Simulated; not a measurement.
## GeH6CI3N (CH3NH3GeI3): the dielectric response by several routes

How strongly does GeH6CI3N (CH3NH3GeI3) screen? Routes: perturbation theory and the RPA step of G0W0.

Method: linear response on PBEsol, plane waves, PAW.

The structure was built from a prototype and need not be the compound's stable phase.

In doubt: the program warns that the response may not be converged on this k-mesh (step 2), which bears on dielectric and field responses.

### Step 1. The structure

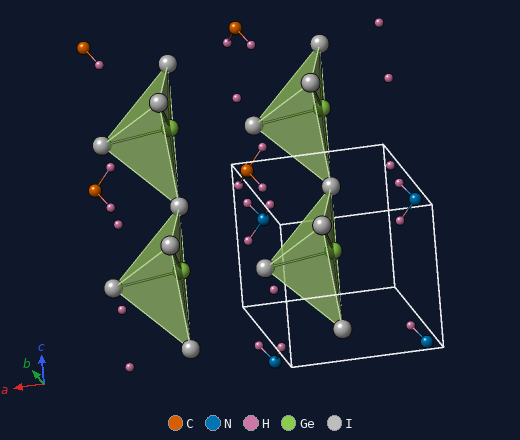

Start, viewed from a free direction; carbon orange, nitrogen blue, hydrogen pink, germanium green, iodine light grey. 2×1×2 cells are drawn. Bonds to atoms that aren't drawn are left out. Some periodic images of atoms are drawn too.

The structure was relaxed with PBEsol-D3(BJ). The runs that relaxed it are not among those shown. Spin-orbit coupling is left out unless a step names it. The default PAW set here is soft_2. Its files were made with PBE.

### Step 2. Response to a homogeneous field

The response to a uniform field gives ε∞, a yardstick for the screening that GW builds on its mesh.

This step: dielectric response by perturbation theory, PBEsol, plane waves, PAW.

The input, input.yaml:

```yaml
crystal:
  lattice:
    - [5.8668316077, 0.2883030652, 0.0662740025]
    - [0.2883030652, 5.9385653728, 0.0962838686]
    - [0.0662740025, 0.0962838686, 5.8672506988]
  atoms:
    - { symbol: C, position: [0.9269170889, 0.9146527793, 0.9831184323] }
    - { symbol: "N", position: [0.0781424511, 0.0960660543, 0.0098946862] }
    - { symbol: H, position: [1.0335207602, 0.7540610316, 0.9619979637] }
    - { symbol: H, position: [0.1842379779, 1.1124707428, 0.8664981039] }
    - { symbol: H, position: [0.8220526717, -0.0454106832, 0.8317094623] }
    - { symbol: H, position: [-0.0165304885, 0.2508014888, 0.0333257572] }
    - { symbol: H, position: [0.8162231621, -0.0956235813, 0.1358389744] }
    - { symbol: H, position: [0.1835625679, 1.0652022878, 0.1509816534] }
    - { symbol: Ge, position: [0.518353722, 0.5167532441, 0.5316610556] }
    - { symbol: I, position: [0.5133267614, 0.4709631545, 0.0010423275] }
    - { symbol: I, position: [0.4460134129, -0.0165903174, 0.5018875215] }
    - { symbol: I, position: [-0.0156379097, 0.475868373, 0.4917495274] }
kpoints:
  mp_grid: { grid: [4, 4, 4] }
hamiltonian:
  xc: pbesol
scf:
  occupations: { method: fixed }
dielectric: {}
```

Launch:

```bash
$ dft run input.yaml --threads 3 --pin off --max-ram 92160MiB --backend cuda --events-out ev --progress --plain --runs-dir out --devices 1 --max-vram 13GiB  # rebuilt from the run's record
```

Numbers of over 12 decimals in the logs are rounded to 6 here.

The program printed:

```text
GPUs: using 1 of 1 available (devices: 1).
Engine: dft, x86_64-unknown-linux-gnu
Pseudopotentials: kind: paw
Pseudopotential: C, paw, valence charge 4, recommended cutoff 420 eV (normal), C.paw
Pseudopotential: N, paw, valence charge 5, recommended cutoff 420 eV (normal), N.paw
Pseudopotential: H, paw, valence charge 1, recommended cutoff 420 eV (normal), H.paw
Pseudopotential: Ge, paw, valence charge 14, recommended cutoff 420 eV (normal), Ge.paw
Pseudopotential: I, paw, valence charge 17, recommended cutoff 420 eV (normal), I.paw
Functional definition: PBEsol
  exchange = pbesol_x
  correlation = pbesol_c
device memory: the entry about to start is reckoned to put 3.1 GiB on a device that reports 58.5 GiB free (of which the cap on the GPU budget leaves the run 13.0 GiB)
GPU FFT provider: cuFFT
GPU libraries: cuBLAS 13.8.2, cuFFT 12.4.0, cuSOLVER 12.3.4
Crystal: 12 atoms, lattice volume = 203.854 Å³
Basis set: ecut = 420 eV, 3979 PW (Γ), exchange–correlation on 80×80×80 points (8 copies of the dense FFT grid, shifted against one another)
Bands: 52, of which v1, the nominal top of the filled ones, is band 40 counted from 1 (39 counted from 0)
Symmetry: 1 space group operations
k-points: 36 of 64 (time reversal used)
Non-local potential: C, projectors of the file, l = 0: 2, l = 1: 2, l = 2: 1
Non-local potential: N, projectors of the file, l = 0: 2, l = 1: 2, l = 2: 1
Non-local potential: H, projectors of the file, l = 0: 2, l = 1: 1
Non-local potential: Ge, projectors of the file, l = 0: 2, l = 1: 2, l = 2: 3, l = 3: 1
Non-local potential: I, projectors of the file, l = 0: 2, l = 1: 2, l = 2: 2, l = 3: 2
PAW form: soft (Blöchl's): semilocal exchange-correlation on the pseudo side does not see the compensation charge
PAW frozen core: C, regenerated for the run's functional, and the local potential with it (the file was generated under x = pbe(κ = 0.804, μ = 0.219515), c = pbe(β = 0.066725))
PAW frozen core: N, regenerated for the run's functional, and the local potential with it (the file was generated under x = pbe(κ = 0.804, μ = 0.219515), c = pbe(β = 0.066725))
PAW frozen core: Ge, regenerated for the run's functional, and the local potential with it (the file was generated under x = pbe(κ = 0.804, μ = 0.219515), c = pbe(β = 0.066725))
PAW frozen core: I, regenerated for the run's functional, and the local potential with it (the file was generated under x = pbe(κ = 0.804, μ = 0.219515), c = pbe(β = 0.066725))
PAW one-centre angular grid: C, 110 points (default); XC on 64 Gauss nodes
PAW one-centre angular grid: N, 110 points (default); XC on 64 Gauss nodes
PAW one-centre angular grid: H, 110 points (default); XC on 64 Gauss nodes
PAW one-centre angular grid: Ge, 590 points (default); XC on 64 Gauss nodes
PAW one-centre angular grid: I, 590 points (default); XC on 64 Gauss nodes
Initial density: superposition of atomic densities (neutral atoms: chi_scale 0, normalization atom), corrected by the library's trained network
Initial wavefunctions: pseudopotential atomic-orbital guess
GPU buffer pool allocated for 64000 grid points (all kernels)
GPU transforms: local potential and band sums: pruned to the plane-wave sphere, on 40×40×40
Functional: x = pbesol(κ = 0.804, μ = 0.123457), c = pbesol(β = 0.046)
SCF iter   1: F=—  HF=-27273.354378 eV  |F-HF|=—  |Δ(HF+E_count)|=         —  Δρ=3.84e-3  dr2=2.36e-2  ethr=1.77e-3  ⟨swp⟩=5.1  Hψ=6418  notcnv=0  defer=335
preconditioner: auto → Resta (q_TF=auto, 2.334 Å⁻¹)  ε∞=3.0  [insulator: Δε(μ)=0.883 eV  Ē_g=11.380 eV  n_scr=36 (ndim 8)  ℏωp=16.0 eV  f_vac=0.077  ε∞_Penn≈3.0]
SCF iter   2: F=—  HF=-27273.347598 eV  |F-HF|=—  |Δ(HF+E_count)|=   6.78e-3  Δρ=2.06e-3  dr2=6.61e-3  ethr=2.95e-5  ⟨swp⟩=2.6  Hψ=3158  notcnv=0  defer=360
SCF iter   3: F=—  HF=-27273.347027 eV  |F-HF|=—  |Δ(HF+E_count)|=   5.71e-4  Δρ=5.51e-4  dr2=7.66e-4  ethr=8.27e-6  ⟨swp⟩=2.2  Hψ=3107  notcnv=0  defer=360
SCF iter   4: F=—  HF=-27273.346922 eV  |F-HF|=—  |Δ(HF+E_count)|=   1.04e-4  Δρ=1.90e-4  dr2=7.68e-5  ethr=9.58e-7  ⟨swp⟩=2.4  Hψ=3034  notcnv=0  defer=360
SCF iter   5: F=—  HF=-27273.346671 eV  |F-HF|=—  |Δ(HF+E_count)|=   2.52e-4  Δρ=1.07e-4  dr2=2.49e-5  ethr=9.60e-8  ⟨swp⟩=2.0  Hψ=3086  notcnv=0  defer=359
SCF iter   6: F=—  HF=-27273.346661 eV  |F-HF|=—  |Δ(HF+E_count)|=   9.90e-6  Δρ=3.35e-5  dr2=2.98e-6  ethr=3.11e-8  ⟨swp⟩=2.0  Hψ=2796  notcnv=0  defer=333
SCF iter   7: F=—  HF=-27273.347025 eV  |F-HF|=—  |Δ(HF+E_count)|=   3.64e-4  Δρ=5.60e-6  dr2=1.16e-7  ethr=3.73e-9  ⟨swp⟩=2.0  Hψ=3087  notcnv=0  defer=302
SCF iter   8: F=—  HF=-27273.347026 eV  |F-HF|=—  |Δ(HF+E_count)|=   1.92e-7  Δρ=2.41e-6  dr2=1.33e-8  ethr=1.45e-10  ⟨swp⟩=2.0  Hψ=2544  notcnv=0  defer=304
SCF iter   9: F=—  HF=-27273.347026 eV  |F-HF|=—  |Δ(HF+E_count)|=   1.53e-8  Δρ=1.51e-6  dr2=3.63e-9  ethr=1.67e-11  ⟨swp⟩=2.0  Hψ=2976  notcnv=0  defer=304
SCF iter  10: F=—  HF=-27273.347026 eV  |F-HF|=—  |Δ(HF+E_count)|=   1.08e-9  Δρ=3.22e-7  dr2=3.29e-10  ethr=4.54e-12  ⟨swp⟩=2.0  Hψ=3084  notcnv=0  defer=304
SCF iter  11: F=-27273.347026 eV  HF=-27273.347026 eV  |F-HF|=4.37e-11  |Δ(HF+E_count)|=  5.60e-10  Δρ=9.72e-8  dr2=2.72e-11  ethr=1.00e-12  ⟨swp⟩=15.4  Hψ=9969  notcnv=0
SCF 1 converged in 11 iterations: F = -27273.347026 eV  dr2 = 2.72e-11
  greatest PAW one-centre occupation: 0.999 electrons in one spin orbital (limit 2), on the I atom at site 11 (counted from 0), in its partial waves of l = 2
the response reads at least the filled bands of the reference SCF and the lowest empty band at each k-point, and that SCF's band table does not vouch for those bands. The notice of the band table in this run's record says why
device memory: the entry about to start is reckoned to put 0.1 GiB (of the 0.2 GiB reckoned in all, the device holds 0.1 GiB already) on a device that reports 64.2 GiB free (of which the cap on the GPU budget leaves the run 12.9 GiB)
device memory: the entry about to start is reckoned to put 2.5 GiB (of the 2.6 GiB reckoned in all, the device holds 0.1 GiB already) on a device that reports 64.2 GiB free (of which the cap on the GPU budget leaves the run 12.9 GiB)
DFPT response loops at Γ: preconditioner auto → Resta (q_TF=auto, 2.334 Å⁻¹)  ε∞=8.3 (no band partly filled); β = 1.00, the filter's whole step (`scf.mixing.beta` (0.50) is not read by the response loops at its default; to damp them type it under 1.00, their step now; it binds the ground state too); Broyden in place of MSR1
── the response to a field inside a basis, on 10×10×10 k-points: an SCF that follows is theirs, and a resumed run solves both again ──
device memory: the entry about to start is reckoned to put 2.3 GiB on a device that reports 54.5 GiB free (of which the cap on the GPU budget leaves the run 12.9 GiB)
GPU FFT provider: cuFFT
GPU libraries: cuBLAS 13.8.2, cuFFT 12.4.0, cuSOLVER 12.3.4
Bands: 41, of which v1, the nominal top of the filled ones, is band 40 counted from 1 (39 counted from 0)
k-points: 500
Initial density: handed on by an earlier stage of this run
Initial wavefunctions: pseudopotential atomic-orbital guess (no wavefunctions were taken with the density)
GPU buffer pool allocated for 64000 grid points (all kernels)
GPU transforms: band sums: pruned to the plane-wave sphere, on 40×40×40
Eigensolver: Dense (500 Hₖ)
SCF iter   1: F=—  HF=-27273.310635 eV  |F-HF|=—  |Δ(HF+E_count)|=         —  Δρ=6.44e-4  dr2=8.57e-4  ethr=1.00e-1
preconditioner: auto → Resta (q_TF=auto, 2.334 Å⁻¹)  ε∞=4.8  [insulator: Δε(μ)=0.849 eV  Ē_g=8.239 eV  n_scr=36 (ndim 8)  ℏωp=16.0 eV  f_vac=0.070  ε∞_Penn≈4.8]
SCF iter   2: F=—  HF=-27273.310541 eV  |F-HF|=—  |Δ(HF+E_count)|=   9.35e-5  Δρ=3.51e-4  dr2=2.37e-4  ethr=1.07e-6
SCF iter   3: F=—  HF=-27273.310518 eV  |F-HF|=—  |Δ(HF+E_count)|=   2.29e-5  Δρ=4.33e-5  dr2=3.83e-6  ethr=2.96e-7
SCF iter   4: F=—  HF=-27273.310520 eV  |F-HF|=—  |Δ(HF+E_count)|=   1.16e-6  Δρ=1.58e-5  dr2=5.31e-7  ethr=4.78e-9
SCF iter   5: F=-27273.310519 eV  HF=-27273.310520 eV  |F-HF|=4.31e-8  |Δ(HF+E_count)|=   8.90e-8  Δρ=5.55e-6  dr2=6.40e-8  ethr=6.63e-10
SCF 1 converged in 5 iterations: F = -27273.310519 eV  dr2 = 6.40e-8
device memory: the entry about to start is reckoned to put 0.1 GiB (of the 2.0 GiB reckoned in all, the device holds 2.0 GiB already) on a device that reports 47.5 GiB free (of which the cap on the GPU budget leaves the run 10.9 GiB)
DFPT response loops at Γ: preconditioner auto → Resta (q_TF=auto, 2.334 Å⁻¹)  ε∞=8.4 (no band partly filled); β = 1.00, the filter's whole step (`scf.mixing.beta` (0.50) is not read by the response loops at its default; to damp them type it under 1.00, their step now; it binds the ground state too); Broyden in place of MSR1
WARN: field response: inside a basis, on 10×10×10 points, no mesh in reach settles it: take ε∞, Z* and everything formed from them with what they may err, as stated (eps_inf_uncertainty, zstar_uncertainty_e), and compare with field_mesh: kpoints on a denser kpoints.mp_grid
SCF converged after 11 iterations
Free energy (F): -27273.347026 eV
Harris-Foulkes:  -27273.347026 eV  (|F-HF|=4.37e-11)
Internal energy: -27273.347026 eV  (E = F + TS)
E sigma→0 (E₀):  -27273.347026 eV
Fermi energy:    4.933921 eV
--- Per-component energies (eV) ---
  E_band       = -1469.807436
  E_kinetic    = 981.700198
  E_local      = -9876.533924  (includes V_loc(G=0)·N_el)
  E_nonlocal   = 231.495894
  E_hartree    = 4714.408237
  E_xc         = -614.625962
  E_vxc        = -651.199098  (∫ρ·V_xc dr)
  E_paw        = -16404.664002  (= ΣΔE_a)
  E_vpaw       = -1584.079809  (= ΣTr[D̂ρ^β])
  E_aug_tail   = -0.007134  (compensation charges beyond the density's cutoff)
  E_ewald      = -6307.323894
  E_core_change = 2.203562  (= ΣΔE_core)
  E_smearing   = -0.000000  (= −TS)
  E_closure    = -0.000000  (closes the sum)
  Σ components = -27273.347026   (vs F -27273.347026, Δ=0.00e0)
--- Band table (eV; the first three rows and the last of 36) ---
  k-point 0: bands = [... 36 lower, 3.2251, 3.2541, 3.3670, 3.6069, 7.9447, 8.3945, 8.9017, 9.0316, ... 8 higher]
  k-point 1: bands = [... 36 lower, 2.9923, 3.1105, 3.3854, 3.5666, 8.0843, 8.3669, 8.7038, 9.3380, ... 8 higher]
  k-point 2: bands = [... 36 lower, 3.0447, 3.2006, 3.5083, 3.8446, 6.5017, 8.3799, 9.3969, 9.7202, ... 8 higher]
  k-point 35: bands = [... 36 lower, 3.6753, 3.9062, 3.9334, 4.9339, 5.8138, 5.9052, 6.1510, 8.7074, ... 8 higher]
--- Dielectric response (ions clamped): 3 representative field directions + reference, inside a basis on a mesh of 1000 k-points (Σ response iterations 21) ---
  ε∞ (high-frequency dielectric tensor):
        8.177754    -0.116966     0.081969
       -0.116966     7.348007     0.010821
        0.081969     0.010821     8.512157
  Born effective charges Z* (e; rows j = field, columns β = displacement):
    site 0:
         0.14111    0.30285    0.03638
         0.31550    0.26535    0.04866
         0.01236    0.04313   -0.09633
    site 1:
        -0.87194    0.08204   -0.10782
         0.08644   -0.59859   -0.07203
        -0.09736   -0.01567   -1.02562
    site 2:
         0.14025   -0.03254    0.00861
         0.02955    0.01305   -0.00355
        -0.00672   -0.00883    0.20919
    site 3:
         0.53739   -0.10086   -0.30423
        -0.14834    0.36653    0.17362
        -0.30327    0.04893    0.70567
    site 4:
         0.13403   -0.01498    0.02329
        -0.03449    0.10598    0.05721
         0.03343    0.05923    0.07509
    site 5:
         0.59452   -0.28228   -0.00159
        -0.23220    0.44997    0.06183
         0.05945    0.06803    0.50728
    site 6:
         0.10656   -0.03819   -0.01384
        -0.07014    0.11928   -0.02928
        -0.00361   -0.05465    0.12328
    site 7:
         0.57952   -0.13172    0.43246
        -0.18038    0.29406   -0.19731
         0.40898   -0.11701    0.89619
    site 8:
         4.30675   -0.26371   -0.15895
        -0.27042    3.73603   -0.22105
        -0.09788   -0.27482    4.64562
    site 9:
        -0.69038    0.04369   -0.03018
         0.06210   -0.54850    0.14665
        -0.06898    0.19653   -4.63254
    site 10:
        -0.60067    0.37132   -0.03887
         0.20104   -3.71741    0.04733
        -0.04773    0.05814   -0.73810
    site 11:
        -4.37714    0.06438    0.15473
         0.24134   -0.48575   -0.01208
         0.11133   -0.00301   -0.66974
  Z* charge neutrality: 1.417e-2 e pre-enforcement
  solved inside a basis spanned on kpoints, on 10×10×10 k-points transformed towards the longest dipole, which do not settle them: ε∞ is read to err by 8.9e-2, Z* by 1.5e-1 e (field_mesh: kpoints solves on kpoints); Z* is corrected for what the basis lacks
```

Run time: 3.2 min. Hardware: 1 × NVIDIA H100 80GB HBM3 (shared by 6 runs) with 3 threads of AMD EPYC 7R13 (Zen 3), shared host; peak memory 17 GiB.

In the SCF lines HF is the Harris–Foulkes energy and dr2 the Hartree energy of the density residual, in eV; the loop may stop once dr2 is under the threshold and the program's other checks hold. Hψ counts applications of the Hamiltonian.

Numbers from this step:

```
stated error of ε∞ : 0.089
```

One over ε∞ averages 0.13, well under the quarter of exact exchange in PBE0, which by this rule of thumb may open the gap too far.

High-frequency dielectric tensor:

```
 8.18 -0.12  0.08
-0.12  7.35  0.01
 0.08  0.01  8.51
```

Born effective charge (e), principal values of the symmetric part by kind of site:

```tsv
atom	atoms with these values	low	middle	high	mean
C1	1	-0.12	-0.09	0.52	0.10
N2	1	-1.08	-0.86	-0.56	-0.83
H3	1	0.01	0.14	0.21	0.12
H4	1	0.28	0.35	0.98	0.54
H5	1	0.02	0.15	0.15	0.11
H6	1	0.24	0.52	0.79	0.52
H7	1	0.04	0.13	0.18	0.12
H8	1	0.22	0.31	1.24	0.59
Ge9	1	3.56	4.41	4.72	4.23
I10	1	-4.64	-0.71	-0.53	-1.96
I11	1	-3.74	-0.75	-0.57	-1.69
I12	1	-4.39	-0.66	-0.48	-1.84
```

In full for I10:

```
-0.69  0.04 -0.03
 0.06 -0.55  0.15
-0.07  0.20 -4.63
```

### Step 3. RPA screening from the G0W0 run

G0W0 replaces the xc potential by the self-energy, built once from these orbitals. Only a window of levels is corrected, while the sums run over the empty bands that the input names.

This step: G0W0 on PBEsol, plane waves, PAW.

Edit input.yaml of step 2 so:

```diff
@@ -24,2 +24,7 @@
   occupations: { method: fixed }
-dielectric: {}
+gw:
+  n_empty_bands: 850
+  ecut_chi: 150.0
+  qp_bands: [v4, c4]
+  qp_kpoints: band_edges
+  screening: { model: contour_deformation }
```

The program printed:

```text
GPUs: using 1 of 1 available (devices: 1).
[...]
GPU FFT provider: cuFFT
GPU libraries: cuBLAS 13.8.2, cuFFT 12.4.0, cuSOLVER 12.3.4
Crystal: 12 atoms, lattice volume = 203.854 Å³
Basis set: ecut = 420 eV, 3979 PW (Γ)
Bands: 52, of which v1, the nominal top of the filled ones, is band 40 counted from 1 (39 counted from 0)
Symmetry: 1 space group operations
[...]
k-points: 36 of 64 (time reversal used)
[...]
0    44      9.0317    -4.9561    -3.9431    -9.1182  0.7669     9.2526     9.2507  root
[...]
35    41      5.8138    -9.4237    -3.1882   -12.6766  0.7518     5.8786     5.8785  root
    35    42      5.9053    -8.8427    -3.4645   -12.4694  0.7540     6.0682     6.0675  root
    35    43      6.1510    -8.6351    -3.5302   -12.3289  0.7529     6.3154     6.3146  root
    35    44      8.7074    -5.0980    -3.9324    -9.4353  0.7820     9.1176     9.1122  root
[key lines of the parts left out:]
SCF converged after 8 iterations
Free energy (F): -27273.347041 eV
Fermi energy:    4.933951 eV
```

The job ended after 6.7 min (1 × NVIDIA H100 80GB HBM3 (shared by 6 runs) with 3 threads; peak memory 7.8 GiB).

This step gave:

* bands summed: 890
* RPA ε∞ on this mesh (eigenvalues): 8.979, 11.63, 13.69
* plane waves in the screening matrix: 835
* G0W0 gap on the mesh: 1.314 eV
* k of the valence top: -0.5, -0.5, -0.5
* k of the conduction bottom: -0.5, -0.5, -0.5
* starting gap on the mesh: 0.8799 eV
* least direct G0W0 gap on the computed points: 1.314 eV

The gap on the mesh goes from 0.88 eV to 1.31 eV, a correction of +0.43 eV. Between the two edge states, bare exchange in place of the xc potential would open the gap by 3.60 eV, and correlation takes back 3.17 eV.

Mean over the mesh in bins of 0.25 1/Å. The static inverse dielectric function, diagonal by length of q+G:

```tsv
length of q+G (Å⁻¹)	static inverse dielectric function, diagonal
0.31	0.216
1.02	0.432
1.51	0.567
2.25	0.735
3.01	0.839
3.50	0.886
4.25	0.935
5.00	0.963
5.50	0.975
6.20	0.986
```

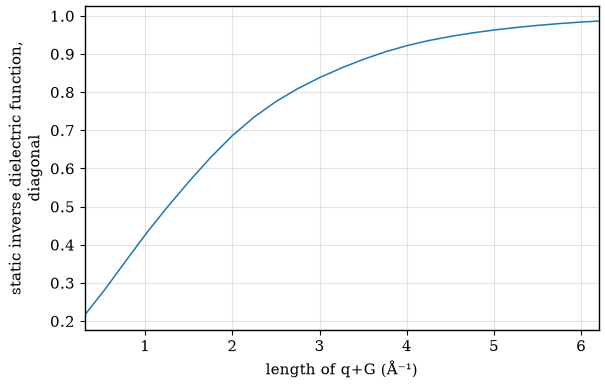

Static inverse dielectric function, diagonal, plotted against length of q+G.

### Step 4. The values together

Times are wall times on 1 × NVIDIA H100 80GB HBM3 (shared by 6 runs) with 3 threads of AMD EPYC 7R13 (Zen 3), shared host, good to a factor of about two.

```tsv
method	mesh	ε∞, low	middle	high	mean	time
perturbation theory (local fields and xc kernel)	4×4×4 (response on 1000 points)	7.33	8.18	8.53	8.01	3.2 min
RPA with local fields, on the GW mesh	4×4×4	8.98	11.63	13.69	11.43	6.7 min
```

### Step 5. What came out

| Item | Value |
| --- | --- |
| perturbation theory (local fields and xc kernel) | 7.33, 8.18, 8.53 |
| RPA with local fields, on the GW mesh | 8.98, 11.63, 13.69 |

Mean Born effective charge: C1 0.10, N2 -0.83, H3 0.12, H4 0.54, H5 0.11, H6 0.52 e. The RPA values on the 4×4×4 mesh average 1.43 times those of perturbation theory (means 11.43 and 8.01, which can hide unlike anisotropies). Without the xc kernel RPA should lie a little lower; it lies higher here. Perturbation theory sums its response on a denser mesh of its own, so the coarser sum of the GW run is the likely cause. PBEsol usually puts the gap too low, which tends to raise ε∞. Ions are clamped, so the lattice part of the static constant is not in these numbers.

[Paths, hosts, dates, memory and timing lines, banners, echoed tables and standing remarks are left out of the program output.]

[Logs are printed without paths, hosts, clocks, repeated set-up lines and the standing remarks that a program may print on its own settings, such as how far it seeks lower states.]

[Runs of the session that timed out or met a known fault of the program may be left out.]

[Cells called generated may have been cut or substituted from an entry of the Crystallography Open Database or the Materials Project.]

[Hosts, paths, dates, database ids (printed as entryN), source tags and the programs' standing remarks are cut or masked in the printed files.]
